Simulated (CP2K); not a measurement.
# CH4BrSi (SMILES C[SiH]Br): AM1

What is the vertical ionisation energy of CH4BrSi at AM1? 

The calculation is run with CP2K 2026.2.

1 further run of the same task is left out (it didn't finish).

## 1. The system as given

The species is CH4BrSi (7 atoms), meant as a doublet with charge 0. SMILES: `C[SiH]Br`. The shape is that of a GFN2-xTB optimisation.

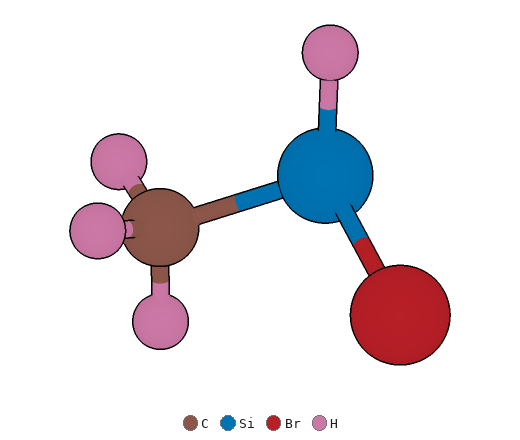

The structure, seen from a chosen angle (carbon brown, silicon blue, bromine red, hydrogen pink).

## 2. Energy and gradient at AM1

gas.inp

```
&GLOBAL
  PROJECT_NAME gas
  RUN_TYPE ENERGY_FORCE
  PRINT_LEVEL MEDIUM
&END

&FORCE_EVAL
  METHOD QUICKSTEP
  &DFT
    CHARGE 0
    MULTIPLICITY 2
    LSD T
    &QS
      METHOD AM1
      EPS_DEFAULT 1.0E-10
      &SE
        &COULOMB
          CUTOFF [angstrom] 50
          RC_RANGE [angstrom] 0
        &END
        &EXCHANGE
          CUTOFF [angstrom] 50
          RC_RANGE [angstrom] 0
        &END
      &END
    &END
    &POISSON
      PERIODIC NONE
      POISSON_SOLVER ANALYTIC
    &END
    &SCF
      SCF_GUESS ATOMIC
      EPS_SCF 1.0E-07
      MAX_SCF 100
      ADDED_MOS 8
      &DIAGONALIZATION
        ALGORITHM STANDARD
      &END
      &MIXING
        METHOD DIRECT_P_MIXING
        ALPHA 0.4
      &END
    &END
    &PRINT
      &MOMENTS
        PERIODIC F
        REFERENCE COM
        MAX_MOMENT 1
      &END
      &MO ON
        ENERGIES T
        OCCUPATION_NUMBERS T
        NDIGITS 6
        &EACH
          QS_SCF 0
        &END
        ADD_LAST NUMERIC
      &END
      &HIRSHFELD OFF
      &END
    &END
  &END
  &SUBSYS
    &CELL
      ABC [angstrom] 19.2 19.8 17.8
      PERIODIC NONE
    &END
    &COORD
      C     -0.666930     0.455750    -0.345980
      Si     1.044680    -0.321390    -0.110590
      Br     0.775720    -2.368000     0.787580
      H     -0.586900     1.456480    -0.759970
      H     -1.183330     0.527230     0.610410
      H     -1.287240    -0.136670    -1.013810
      H      1.903990     0.386610     0.832350
    &END
    &TOPOLOGY
      &CENTER_COORDINATES
      &END
    &END
  &END
  &PRINT
    &FORCES ON
    &END
  &END
&END
```

On the command line:

```
$ OMP_NUM_THREADS=1 cp2k.psmp -i gas.inp > gas.out 2>&1
```

Output:

```text
CP2K| version string:                                       CP2K version 2026.2
[...]
 GLOBAL| Method name                                                        CP2K
[...]
 GLOBAL| Run type                                                   ENERGY_FORCE
[...]
 *** WARNING in qs_environment.F:2191 :: More ADDED_MOs requested for beta ***
 *** spin than available.                                                  ***
 *** WARNING in qs_environment.F:2210 :: More added MOs requested than     ***
 *** available. The full set of unoccupied MOs will be used. Use           ***
 *** 'ADDED_MOS -1' to always use all available MOs and to get rid of this ***
[...]
                             - Atoms:                                          7
[...]
                             - Spherical basis functions:                     16
[...]
 Number of electrons:                                                         10
[...]
     1 P_Mix/Diag. 0.40E+00    0.0     0.39027217       -19.4158428986 -1.94E+01
[...]
    24 DIIS/Diag.  0.83E-07    0.0     0.00000009       -22.8177545267 -3.48E-13
  *** SCF run converged in    24 steps ***
  Core-core repulsion energy [eV]:                            753.17458235305139
  Core Hamiltonian energy [eV]:                              -994.91438304244491
  Two-electron integral energy [eV]:                         -758.32575296136838
  Electronic energy [eV]:                                   -1374.07725952312921
  Total energy [eV]:                                         -620.90267717007760
  Atomic reference energy [eV]:                               620.02516064822737
  Heat of formation [kcal/mol]:                               -20.23601332870582
[...]
 SE_DIPOLE| Moment [Debye]          0.05562798      -2.01794857       1.07920145
 SE_DIPOLE| Derivative [a.u.]       0.00000000       0.00000000       0.00000000
 ENERGY| Total FORCE_EVAL ( QS ) energy [hartree]            -22.817754526676993
 FORCES| Atomic forces [hartree/bohr]
 FORCES|   Atom     x               y               z               |f|
 FORCES|      1  3.53077029E-02 -1.32780770E-02  3.61510678E-03   3.78947253E-02
 FORCES|      2 -2.41141597E-02 -3.18280316E-04  7.77480824E-03   2.53385407E-02
 FORCES|      3  1.88341788E-03  1.24579454E-03 -4.53189094E-03   5.06332919E-03
 FORCES|      4  2.67554006E-03  1.82866717E-02 -7.66980077E-03   2.00096657E-02
 FORCES|      5 -7.59689141E-03  9.77311238E-04  1.66058918E-02   1.82872507E-02
 FORCES|      6 -8.93308292E-03 -1.13928473E-02 -1.19052466E-02   1.87438479E-02
 FORCES|      7  7.77473193E-04  4.47942711E-03 -3.88886852E-03   5.98272766E-03
 FORCES| Sum    -8.32667268E-17  1.52655666E-16 -3.33066907E-16
 FORCES| Total atomic force                                       3.75726849E-16
[...]
```

Run time: 0.44 s. Hardware: 1 thread of Arm Neoverse N1, shared host; peak memory 0.14 GiB.

## 3. The singlet cation

molecule.inp

```
&GLOBAL
  PROJECT_NAME molecule
  RUN_TYPE ENERGY_FORCE
  PRINT_LEVEL MEDIUM
&END

&FORCE_EVAL
  METHOD QUICKSTEP
  &DFT
    CHARGE 1
    MULTIPLICITY 1
    # Quickstep
    &QS
      METHOD AM1
      EPS_DEFAULT 1.0E-10
      &SE
        &COULOMB
          CUTOFF [angstrom] 50
          RC_RANGE [angstrom] 0
        &END
        &EXCHANGE
          CUTOFF [angstrom] 50
          RC_RANGE [angstrom] 0
        &END
      &END
    &END
    # isolated system
    &POISSON
      PERIODIC NONE
      POISSON_SOLVER ANALYTIC
    &END
    # SCF settings
    &SCF
      SCF_GUESS ATOMIC
      EPS_SCF 1.0E-07
      MAX_SCF 80
      &DIAGONALIZATION
        ALGORITHM STANDARD
      &END
      &MIXING
        METHOD DIRECT_P_MIXING
        ALPHA 0.4
      &END
    &END
    &PRINT
      &MOMENTS
        PERIODIC F
        REFERENCE COM
        MAX_MOMENT 1
      &END
      &MO ON
        ENERGIES T
        OCCUPATION_NUMBERS T
        NDIGITS 6
        &EACH
          QS_SCF 0
        &END
        ADD_LAST NUMERIC
      &END
      &HIRSHFELD OFF
      &END
    &END
  &END
  &SUBSYS
    &CELL
      ABC [angstrom] 19.2 19.8 17.8
      PERIODIC NONE
    &END
    &COORD
      C     -0.666930     0.455750    -0.345980
      Si     1.044680    -0.321390    -0.110590
      Br     0.775720    -2.368000     0.787580
      H     -0.586900     1.456480    -0.759970
      H     -1.183330     0.527230     0.610410
      H     -1.287240    -0.136670    -1.013810
      H      1.903990     0.386610     0.832350
    &END
    &TOPOLOGY
      &CENTER_COORDINATES
      &END
    &END
  &END
  # extra output
  &PRINT
    &FORCES ON
    &END
  &END
&END
```

On the command line:

```
$ OMP_NUM_THREADS=1 cp2k.psmp -i molecule.inp -o molecule.out
```

Output:

```text
CP2K| version string:                                       CP2K version 2026.2
[...]
 GLOBAL| Method name                                                        CP2K
[...]
 GLOBAL| Run type                                                   ENERGY_FORCE
[...]
                             - Atoms:                                          7
[...]
                             - Spherical basis functions:                     16
[...]
 Number of electrons:                                                         18
[...]
     1 P_Mix/Diag. 0.40E+00    0.0     0.77180332       -18.9772023234 -1.90E+01
[...]
    25 DIIS/Diag.  0.64E-07    0.0     0.00000006       -22.4860236990 -8.88E-14
  *** SCF run converged in    25 steps ***
  Core-core repulsion energy [eV]:                            753.17458235305139
  Core Hamiltonian energy [eV]:                              -961.39645673686255
  Two-electron integral energy [eV]:                         -807.30789579612679
  Electronic energy [eV]:                                   -1365.05040463492583
  Total energy [eV]:                                         -611.87582228187455
  Atomic reference energy [eV]:                               620.02516064822737
  Heat of formation [kcal/mol]:                               187.92822208512678
[...]
 SE_DIPOLE| Moment [Debye]         -1.18145431      -6.19244544       3.87030815
 SE_DIPOLE| Derivative [a.u.]       0.00000000       0.00000000       0.00000000
 ENERGY| Total FORCE_EVAL ( QS ) energy [hartree]            -22.486023699028088
 FORCES| Atomic forces [hartree/bohr]
 FORCES|   Atom     x               y               z               |f|
 FORCES|      1  5.48315810E-02 -2.10464851E-02 -1.32343071E-02   6.02046817E-02
 FORCES|      2 -4.99469214E-02 -3.38253558E-03  4.02696186E-02   6.42477913E-02
 FORCES|      3  6.82307862E-03  1.06707827E-02 -1.52703487E-02   1.98394444E-02
 FORCES|      4  5.51145339E-04  2.15114284E-02 -8.21956016E-03   2.30348971E-02
 FORCES|      5 -7.02330586E-03  8.78163741E-06  2.29598788E-02   2.40100591E-02
 FORCES|      6 -1.33083355E-02 -1.11425307E-02 -1.29082988E-02   2.16308105E-02
 FORCES|      7  8.07275783E-03  3.38055869E-03 -1.35969827E-02   1.61702051E-02
 FORCES| Sum     1.94289029E-16  4.16333634E-17 -3.60822483E-16
 FORCES| Total atomic force                                       4.11915559E-16
[...]
```

Run time: 0.42 s. Hardware: 1 thread of Arm Neoverse N1, shared host; peak memory 0.14 GiB.

## 4. Outcome

At AM1:

| quantity | value |
| --- | --- |
| doublet CH4BrSi: total energy | -22.81775 Eh |
| doublet CH4BrSi: dipole moment | 2.29 D |
| doublet CH4BrSi: HOMO energy (highest over α and β) | -9.26 eV |
| doublet CH4BrSi: LUMO energy (lowest over α and β) | -1.34 eV |
| doublet CH4BrSi: heat of formation at this unrelaxed shape | -20.2 kcal/mol |
| doublet CH4BrSi: largest force on an atom | 1.949 eV/Å |
| singlet cation: total energy | -22.48602 Eh |
| singlet cation: HOMO energy | -16.51 eV |
| singlet cation: heat of formation at this unrelaxed shape | 187.9 kcal/mol |
| singlet cation: largest force on an atom | 3.304 eV/Å |
| vertical ionisation energy (to the singlet cation) | 9.027 eV |

**Reading.** Removing an electron at fixed nuclei costs 9.03 eV (208 kcal/mol). The largest force (doublet CH4BrSi) is 1.95 eV/Å: the shape isn't a stationary point for this species at this level. Only the singlet of the ionised species was computed; a triplet could lie lower.
